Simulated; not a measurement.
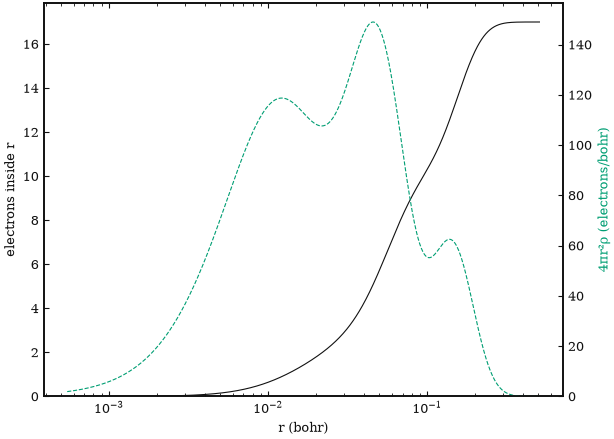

System: the uranium ion U⁷⁵⁺, configuration [Ne] 3s2 3p5 (high spin). Method: non-relativistic Kohn-Sham, TPSS, spin-polarised, spherical densities, point nucleus; computed with the in-house radial solver.

```
Z 92
configuration [Ne] 3s2 3p5 4s0 3d0
relativity non-relativistic
functional tpss,tpss
spin polarised
nucleus point
```

The plot shows the number of electrons inside radius r (solid) and the radial density 4πr²ρ (dashed).

### Read the plot.

The count levels off at 17 electrons. Half of them lie within 0.0730 bohr, 90 % within 0.189 bohr and 99 % within 0.271 bohr. The radial density has minima at 0.0217 and 0.103 bohr, where the count stands at 2.0 and 10.5; these part the shells that the density resolves.

Timing: the run behind this needed 0.13 s (wall time) on one thread (processor not recorded).
